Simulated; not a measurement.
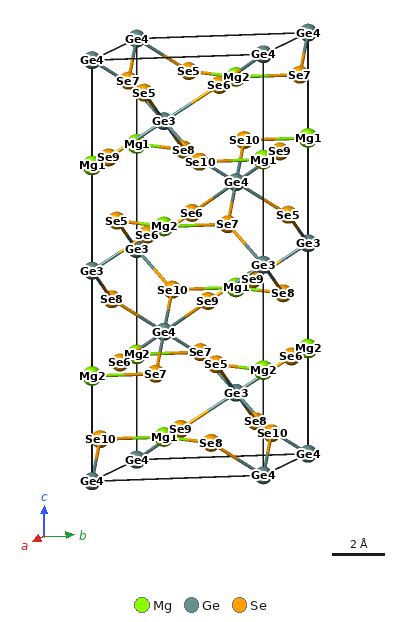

Fig. 1: The structure (ball-and-stick view of the cell 3 times as large as that of the calculation, set on its symmetry axes, seen slightly off an axis; atoms are numbered from 1 in the order of the input). An atom can appear more than once, as a periodic image. Near neighbours in the periodic cell (some may lie outside the picture): Mg has 3 Se at 2.60 Å; Ge has 6 Se at 2.60 Å; Se has 2 Ge at 2.60 Å and 1 Mg at 2.60 Å.

**MgGeSe$_{3}$: band-structure calculation**

MgGeSe$_{3}$ (R-3c, 10 atoms in the cell), computed with DFT PBE, scalar-relativistic, plane waves, PAW, no spin polarisation.

The structure was made by a generator, so it may or may not be a known phase. Figures and captions count atoms from 1; the log counts them from 0 in places.

### The program's output
```
scf.n_extra_bands = 25 over 72 filled bands (N_el = 144.0): the run solves 97 bands
Engine: dft, x86_64-unknown-linux-gnu
Pseudopotentials: kind: paw
Pseudopotential: Mg, paw, valence charge 10, recommended cutoff 420 eV (normal), Mg.paw
Pseudopotential: Ge, paw, valence charge 14, recommended cutoff 420 eV (normal), Ge.paw
Pseudopotential: Se, paw, valence charge 16, recommended cutoff 420 eV (normal), Se.paw
Functional definition: PBE
  parameter kappa = 0.804
  parameter beta = 0.06672455060314922
  exchange = pbe_x(kappa = kappa, mu = beta*pi^2/3)
  correlation = pbe_c(beta = beta)
Crystal: 10 atoms, lattice volume = 233.500 Å³
Basis set: ecut = 420 eV, 4579 PW (Γ), exchange–correlation on 96×96×96 points (8 copies of the dense FFT grid, shifted against one another)
Bands: 97, of which v1, the nominal top of the filled ones, is band 72 counted from 1 (71 counted from 0)
Symmetry: 12 space group operations
Space group: R-3c (ITA 167), of the structure as read, at distance tolerance 6.2e-5 Å
k-points: 32 of 216
Non-local potential: Mg, projectors of the file, l = 0: 3, l = 1: 2, l = 2: 1
Non-local potential: Ge, projectors of the file, l = 0: 2, l = 1: 2, l = 2: 3, l = 3: 1
Non-local potential: Se, projectors of the file, l = 0: 2, l = 1: 2, l = 2: 3, l = 3: 1
PAW form: soft (Blöchl's): semilocal exchange-correlation on the pseudo side does not see the compensation charge
PAW one-centre angular grid: Mg, 110 points (default); XC on 64 Gauss nodes
PAW one-centre angular grid: Ge, 590 points (default); XC on 64 Gauss nodes
PAW one-centre angular grid: Se, 590 points (default); XC on 64 Gauss nodes
Initial density: superposition of atomic densities (neutral atoms: chi_scale 0, normalization atom), corrected by the library's trained network
Initial wavefunctions: pseudopotential atomic-orbital guess
Functional: x = pbe(κ = 0.804, μ = 0.2195149727645171), c = pbe(β = 0.06672455060314922)
SCF iter   1: F=—  HF=-45255.490956 eV  |F-HF|=—  |Δ(HF+E_count)|=         —  Δρ=2.26e-3  dr2=1.34e-2  ethr=1.77e-3  ⟨swp⟩=5.0  Hψ=10997  notcnv=0  defer=347
preconditioner: auto → LDOS  [metal: Δε(μ)=0.044 eV  Ē_g=11.474 eV  σ=0.100 eV  W_gap=0.24  n_scr=58 (ndim 8)  ℏωp=16.8 eV  f_vac=0.013  D(μ)=2.38/eV (n_scr^D=14)  β→1.0]
SCF iter   2: F=—  HF=-45255.489274 eV  |F-HF|=—  |Δ(HF+E_count)|=   1.68e-3  Δρ=9.04e-4  dr2=3.16e-3  ethr=9.29e-6  ⟨swp⟩=2.0  Hψ=5823  notcnv=0  defer=446
SCF iter   3: F=—  HF=-45255.488119 eV  |F-HF|=—  |Δ(HF+E_count)|=   1.16e-3  Δρ=1.77e-4  dr2=1.08e-4  ethr=2.20e-6  ⟨swp⟩=2.0  Hψ=4789  notcnv=0  defer=446
SCF iter   4: F=—  HF=-45255.488083 eV  |F-HF|=—  |Δ(HF+E_count)|=   3.58e-5  Δρ=4.53e-5  dr2=2.28e-6  ethr=7.52e-8  ⟨swp⟩=2.0  Hψ=4789  notcnv=0  defer=446
SCF iter   5: F=—  HF=-45255.488029 eV  |F-HF|=—  |Δ(HF+E_count)|=   5.34e-5  Δρ=9.39e-6  dr2=2.02e-7  ethr=1.59e-9  ⟨swp⟩=2.0  Hψ=4856  notcnv=0  defer=446
SCF iter   6: F=-45255.488029 eV  HF=-45255.488029 eV  |F-HF|=1.05e-8  |Δ(HF+E_count)|=   6.28e-8  Δρ=3.23e-6  dr2=1.47e-8  ethr=6.94e-11  ⟨swp⟩=15.6  Hψ=24134  notcnv=0
SCF 1 converged in 6 iterations: F = -45255.488029 eV  dr2 = 1.47e-8
  greatest PAW one-centre occupation: 1.000 electrons in one spin orbital (limit 2), on the Mg atom at site 1 (counted from 0), in its partial waves of l = 0
```

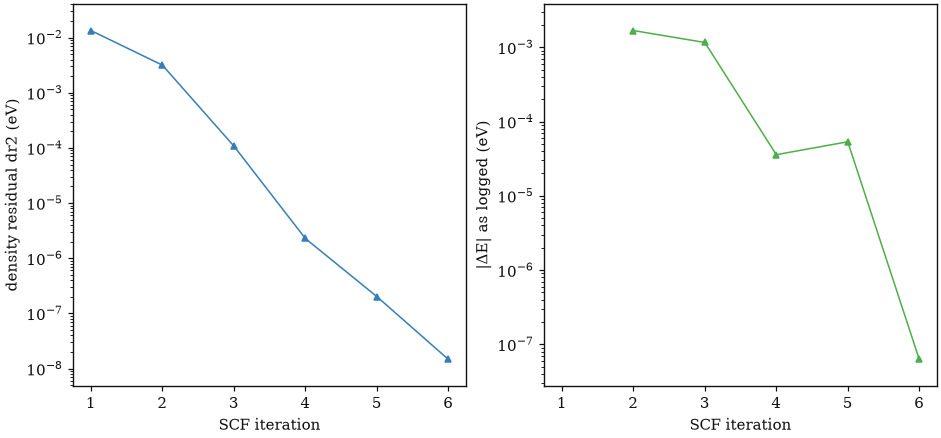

Fig. 2: Convergence of the self-consistent field: density residual dr2 and size of the energy change against the SCF iteration. The residual falls at every step.

```
NSCF: frozen V_eff on 101 k-points
NSCF: frozen V_eff on 65 k-points
SCF converged after 6 iterations
Free energy (F): -45255.488029 eV
Harris-Foulkes:  -45255.488029 eV  (|F-HF|=1.05e-8)
Internal energy: -45255.475434 eV  (E = F + TS)
E sigma→0 (E₀):  -45255.481732 eV
Entropy (-TS):   -0.012595 eV (-1.259 meV/atom)
Fermi energy:    7.610968 eV
--- Per-component energies (eV) ---
  E_band       = -3311.928378
  E_kinetic    = 1082.423041
  E_local      = -22637.429441  (includes V_loc(G=0)·N_el)
  E_nonlocal   = -2547.881061
  E_hartree    = 10475.230763
  E_xc         = -832.670802
  E_vxc        = -790.951212  (∫ρ·V_xc dr)
  E_paw        = -16092.609512  (= ΣΔE_a)
  E_vpaw       = 631.464564  (= ΣTr[D̂ρ^β])
  E_aug_tail   = -0.003130  (compensation charges beyond the density's cutoff)
  E_ewald      = -14702.535292
  E_smearing   = -0.012595  (= −TS)
  E_closure    = 0.000000  (closes the sum)
  Σ components = -45255.488029   (vs F -45255.488029, Δ=0.00e0)
--- Forces (eV/Å), atoms counted from 1 ---
  atom   1  Mg     0.00000000    -0.00000000     0.00000000
  atom   2  Mg    -0.00000000     0.00000000     0.00000000
  atom   3  Ge    -0.00000000     0.00000000     0.00000000
  atom   4  Ge     0.00000000     0.00000000    -0.00000000
  atom   5  Se    -0.00036477    -0.00063180    -0.00000000
  atom   6  Se     0.00072954     0.00000000     0.00000000
  atom   7  Se    -0.00036477     0.00063180     0.00000000
  atom   8  Se     0.00036477     0.00063180     0.00000000
  atom   9  Se    -0.00072954     0.00000000    -0.00000000
  atom  10  Se     0.00036477    -0.00063180    -0.00000000
  max |Σ_I F_I| component: 8.96e-18 eV/Å
--- Stress (GPa, compression-positive) ---
        0.007440      -0.000000       0.000000
       -0.000000       0.007440       0.000000
        0.000000       0.000000      -0.001433
  P = ⅓ Tr σ = 0.0045 GPa (0.045 kbar)
--- Band table (eV; the first three rows and the last of 32) ---
  k-point 0: bands = ["-68.4015", "-68.4015", "-39.6084", "-39.6082", "-39.6082", "-39.6082", "-39.6082", "-39.6079", "-39.5882", "-39.5881", "-39.5881", "-39.5877", "-39.5877", "-39.5874", "-39.5415", "-39.5412", "-39.5412", "-39.5410", "-39.5408", "-39.5408", "-39.4572", "-39.4572", "-39.4571", "-39.4568", "-39.4568", "-39.4568", "-39.4548", "-39.4548", "-39.4546", "-39.4545", "-39.4545", "-39.4545", "-35.2016", "-35.2016", "-35.1331", "-35.1331", "-35.1331", "-35.1331", "-17.4833", "-17.4833", "-17.4799", "-17.4799", "-17.4638", "-17.4633", "-17.4547", "-17.4547", "-17.4541", "-17.4541", "-6.4999", "-4.8336", "-4.8336", "-4.4986", "-4.3481", "-4.3481", "-2.0905", "1.2350", "2.3259", "2.3259", "3.1923", "3.7153", "3.9265", "3.9609", "3.9609", "6.0989", "6.0989", "6.2713", "6.2713", "6.7820", "7.1556", "7.1556", "7.1870", "7.1870", "7.9548", "9.3242", "10.2751", "10.3499", "10.3499", "10.5386", "12.0542", "12.2003", "13.1904", "13.1904", "13.7813", "13.7813", "14.1564", "14.9556", "15.0181", "15.3906", "15.4831", "15.4831", "15.5138", "15.5138", "15.9014", "15.9014", "16.4898", "16.4898", "16.9695"]
  k-point 1: bands = ["-68.4015", "-68.4015", "-39.6084", "-39.6083", "-39.6082", "-39.6082", "-39.6082", "-39.6079", "-39.5882", "-39.5881", "-39.5880", "-39.5877", "-39.5876", "-39.5875", "-39.5414", "-39.5412", "-39.5411", "-39.5410", "-39.5408", "-39.5408", "-39.4572", "-39.4572", "-39.4571", "-39.4568", "-39.4568", "-39.4568", "-39.4548", "-39.4548", "-39.4546", "-39.4546", "-39.4545", "-39.4545", "-35.2016", "-35.2016", "-35.1331", "-35.1331", "-35.1331", "-35.1331", "-17.4831", "-17.4831", "-17.4801", "-17.4801", "-17.4638", "-17.4633", "-17.4547", "-17.4547", "-17.4542", "-17.4542", "-6.4198", "-5.0003", "-4.8186", "-4.5095", "-4.3919", "-4.3554", "-1.8602", "0.7869", "2.4792", "2.8083", "3.1912", "3.5295", "4.0841", "4.2692", "4.3617", "5.2418", "5.7147", "6.2570", "6.2681", "6.5175", "6.9641", "7.2537", "7.2934", "7.4803", "7.9013", "9.2261", "9.9328", "10.2516", "10.9207", "11.1030", "11.7057", "12.3191", "12.7951", "13.1085", "13.4097", "13.6541", "14.5561", "14.6947", "14.8254", "15.0731", "15.2459", "15.3338", "15.6659", "15.7548", "15.7813", "16.2450", "16.7329", "16.7808", "17.0520"]
  k-point 2: bands = ["-68.4015", "-68.4015", "-39.6084", "-39.6083", "-39.6082", "-39.6082", "-39.6081", "-39.6080", "-39.5881", "-39.5881", "-39.5879", "-39.5878", "-39.5876", "-39.5875", "-39.5414", "-39.5412", "-39.5411", "-39.5410", "-39.5409", "-39.5409", "-39.4572", "-39.4572", "-39.4571", "-39.4569", "-39.4568", "-39.4568", "-39.4548", "-39.4548", "-39.4546", "-39.4546", "-39.4546", "-39.4545", "-35.2016", "-35.2016", "-35.1331", "-35.1331", "-35.1331", "-35.1331", "-17.4824", "-17.4824", "-17.4807", "-17.4807", "-17.4637", "-17.4634", "-17.4546", "-17.4546", "-17.4543", "-17.4543", "-6.1870", "-5.3949", "-4.7671", "-4.5530", "-4.4480", "-4.3798", "-1.3078", "0.0863", "2.7983", "3.1406", "3.6789", "3.7028", "4.2321", "4.4023", "4.7268", "4.9830", "5.5307", "5.5855", "6.0324", "6.0941", "6.6025", "7.0969", "7.3695", "7.5930", "7.7822", "8.4096", "10.8341", "10.8520", "11.1623", "11.2440", "11.6493", "12.1135", "12.5537", "12.6623", "12.6817", "13.4914", "14.1903", "14.3732", "14.9298", "15.1023", "15.2337", "15.2747", "15.6842", "16.0230", "16.3118", "16.4192", "16.8017", "16.8768", "17.6021"]
  k-point 31: bands = ["-68.4015", "-68.4015", "-39.6082", "-39.6082", "-39.6082", "-39.6082", "-39.6082", "-39.6082", "-39.5879", "-39.5879", "-39.5879", "-39.5879", "-39.5878", "-39.5878", "-39.5412", "-39.5412", "-39.5410", "-39.5410", "-39.5410", "-39.5410", "-39.4570", "-39.4570", "-39.4570", "-39.4570", "-39.4570", "-39.4570", "-39.4547", "-39.4547", "-39.4547", "-39.4547", "-39.4545", "-39.4545", "-35.2016", "-35.2016", "-35.1331", "-35.1331", "-35.1331", "-35.1331", "-17.4816", "-17.4816", "-17.4816", "-17.4816", "-17.4636", "-17.4636", "-17.4544", "-17.4544", "-17.4544", "-17.4544", "-5.7530", "-5.7530", "-4.6209", "-4.6209", "-4.6209", "-4.6209", "-0.5036", "-0.5036", "3.5499", "3.5499", "3.5499", "3.5499", "4.2931", "4.2931", "5.1088", "5.1088", "5.6765", "5.6765", "5.6765", "5.6765", "6.7923", "6.7923", "6.7923", "6.7923", "7.5571", "7.5571", "11.2881", "11.2881", "11.8861", "11.8861", "11.8861", "11.8861", "12.2820", "12.2820", "13.5267", "13.5267", "14.3910", "14.3910", "14.3910", "14.3910", "15.5403", "15.5403", "15.6890", "15.6890", "15.6890", "15.6890", "17.7448", "17.7448", "17.7448"]
--- Löwdin populations: 10 sites ---
  site symbol       q [e]
     0     Mg      8.6082
     1     Mg      8.6082
     2     Ge     13.6693
     3     Ge     13.6693
     4     Se     16.4795
     5     Se     16.4795
     6     Se     16.4795
     7     Se     16.4795
     8     Se     16.4795
     9     Se     16.4795
  spilling = 0.003946 (of n_electrons = 144.000000)
--- Bader charges: 10 sites ---
  site symbol  charge [e]  shift [e]
     0     Mg      1.5986     0.0008
     1     Mg      1.5986     0.0008
     2     Ge      0.8955     0.0019
     3     Ge      0.8955     0.0019
     4     Se     -0.8314     0.0004
     5     Se     -0.8314     0.0004
     6     Se     -0.8314     0.0004
     7     Se     -0.8314     0.0004
     8     Se     -0.8314     0.0004
     9     Se     -0.8314     0.0004
  estimated error of the sums over rays = 5.3e-4 e
```

### File bader_charges.tsv
```
# site	symbol	x_ang	y_ang	z_ang	partial_charge_e	electrons	volume_ang3	relative_density_drop	shared_charge_e	partial_wave_shift_e
# quadrature_error_electrons = 5.3e-4
0	Mg	0.0000	0.0000	12.4811	1.59856	10.40144	8.03	-	1.59856	0.00082
1	Mg	0.0000	0.0000	4.1604	1.59857	10.40143	8.03	-	1.59857	0.00082
2	Ge	0.0000	0.0000	8.3207	0.89553	31.10447	14.68	-	0.89553	0.00188
3	Ge	0.0000	0.0000	0.0000	0.89554	31.10446	14.68	-	0.89554	0.00188
4	Se	2.1871	-0.2369	9.7075	-0.83136	34.83136	31.35	-	-0.83136	0.00035
5	Se	-0.8884	2.0126	9.7075	-0.83138	34.83138	31.35	-	-0.83138	0.00035
6	Se	-1.2987	-1.7757	9.7075	-0.83136	34.83136	31.35	-	-0.83136	0.00035
7	Se	-2.1871	0.2369	6.9339	-0.83137	34.83137	31.35	-	-0.83137	0.00035
8	Se	0.8884	-2.0126	6.9339	-0.83137	34.83137	31.35	-	-0.83137	0.00035
9	Se	1.2987	1.7757	6.9339	-0.83137	34.83137	31.35	-	-0.83137	0.00035
```

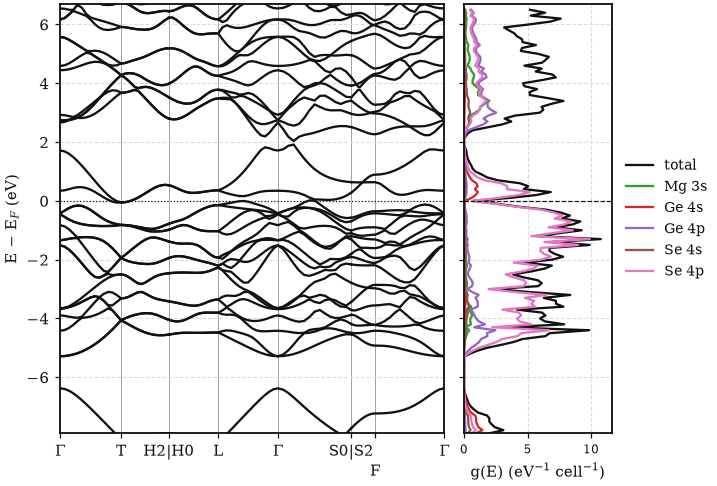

Fig. 3: Band structure along Γ–T–H2|H0–L–Γ–S0|S2–F–Γ and density of states (projected on Löwdin-orthogonalised atomic shells), with energies from the Fermi level. Bands cross the Fermi level: a metal at this level of theory.

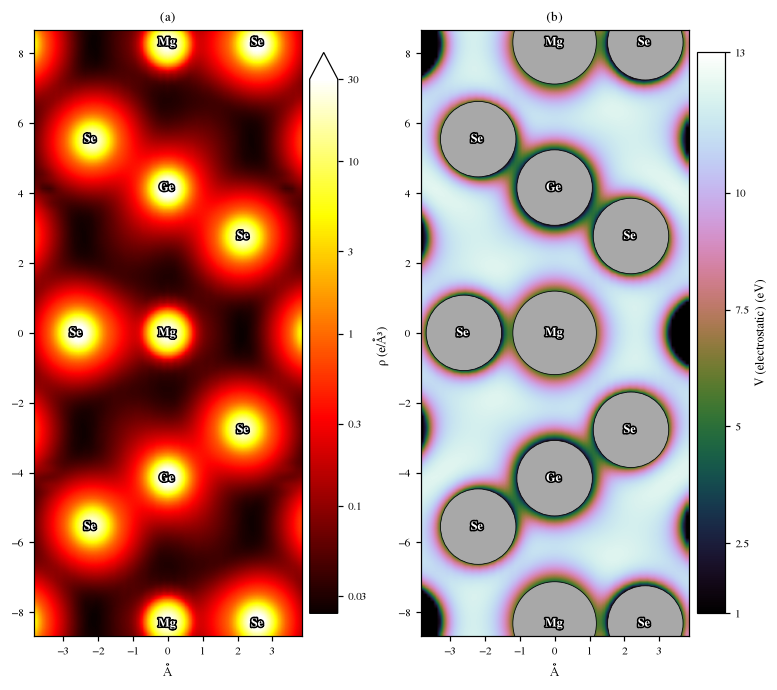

Fig. 4: (a) valence charge density (pseudo); (b) electrostatic potential (local pseudopotential plus Hartree) felt by an electron on the (100) plane of the conventional cell. Grey discs, where drawn, cover atomic cores. The section cuts through Mg, Ge and Se sites. Mg–Se (2.60 Å): ρ is about 0.34 e/Å³ halfway. Ge–Se (2.60 Å): ρ at the midpoint is about 0.4 e/Å³. Away from the nuclei the density in this plane falls to 0.02 e/Å³ at its lowest. Outside the cores the potential energy rises away from the atoms and is highest about 1.9 Å from the nearest atoms; outside the discs it spans about 10 eV, and its zero is arbitrary. The fields are those of the smooth PAW valence density.

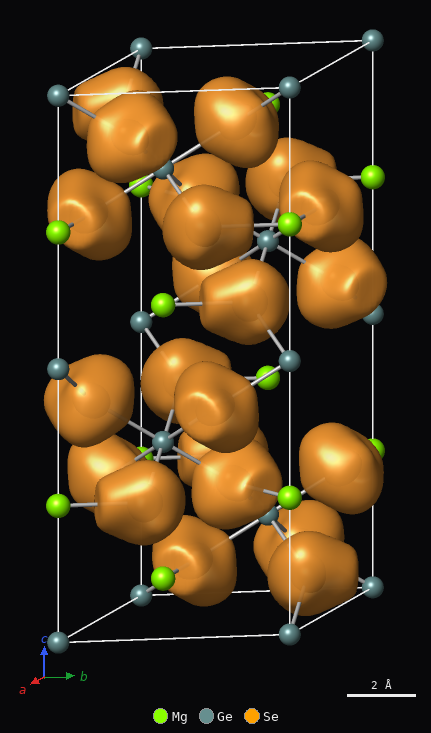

Fig. 5: Isosurface of the electron localisation function at 0.65 (orange), seen slightly off an axis. Core shells and regions of very low density are left out. Sticks mark near contacts. The outline is the cell set on symmetry axes. Along the contacts the grid gives the following. Mg–Se (2.60 Å): the ELF is about 0.85 at the midpoint. Ge–Se (2.60 Å): the ELF is about 0.65 at the midpoint.

This output came from the following input.

### Input
```yaml
crystal:
  lattice:
    - [3.4858840112, 2.0125760722, 5.5471523522]
    - [-3.4858840112, 2.0125760722, 5.5471523522]
    - [0.0, -4.0251521445, 5.5471523522]
  atoms:
    - { symbol: Mg, position: [0.75, 0.75, 0.75] }
    - { symbol: Mg, position: [0.25, 0.25, 0.25] }
    - { symbol: Ge, position: [0.5, 0.5, 0.5] }
    - { symbol: Ge, position: [0.0, 0.0, 0.0] }
    - { symbol: Se, position: [0.8774289068, 0.25, 0.6225710932] }
    - { symbol: Se, position: [0.6225710932, 0.8774289068, 0.25] }
    - { symbol: Se, position: [0.25, 0.6225710932, 0.8774289068] }
    - { symbol: Se, position: [0.1225710932, 0.75, 0.3774289068] }
    - { symbol: Se, position: [0.3774289068, 0.1225710932, 0.75] }
    - { symbol: Se, position: [0.75, 0.3774289068, 0.1225710932] }
basis:
  ecutwfc: 420
kpoints:
  mp_grid: { grid: [6, 6, 6] }
  band_path:
    path:
      - [[0.0, 0.0, 0.0], [0.5, 0.5, 0.5], [0.74557807, 0.25442193, 0.5]]
      - [[0.5, -0.25442193, 0.25442193], [0.5, 0.0, 0.0], [0.0, 0.0, 0.0], [0.37721096, -0.37721096, 0.0]]
      - [[0.62278904, 0.0, 0.37721096], [0.5, 0.0, 0.5], [0.0, 0.0, 0.0]]
    npoints: 14
hamiltonian:
  xc: pbe
scf:
  occupations: { method: gaussian, width: 0.1 }
  n_extra_bands: 25
output:
  forces: true
  stress: true
  eigenvalues: true
  populations: true
  dos: { projected: true, de: 0.02, nscf_kmesh: { grid: [8, 8, 8] } }
  bader: true
  write_density: true
  write_potential: true
  elf: true
  volumetric_format: npy
```

Launched with:
```bash
dft run input.yaml --threads 1 --pin off --max-ram 2560MiB --backend cpu --events-out ev --progress --plain --runs-dir out
```

### Summary

- outcome: converged
- space group (tolerance 0.01 Å): R-3c (167)
- electrons treated: 144
- free energy: −45255.4880 eV
- Fermi energy: 7.611 eV
- gap on the k-point mesh: none (metallic)
- pressure: 0.00 GPa
- largest force (length of the vector): 0.001 eV/Å
- hardware: 1 thread of Intel Xeon @ 2.50GHz (Skylake/Cascade Lake), 189 GiB of memory available, shared host
- wall time: 8.1 min
- peak memory: 1.4 GiB
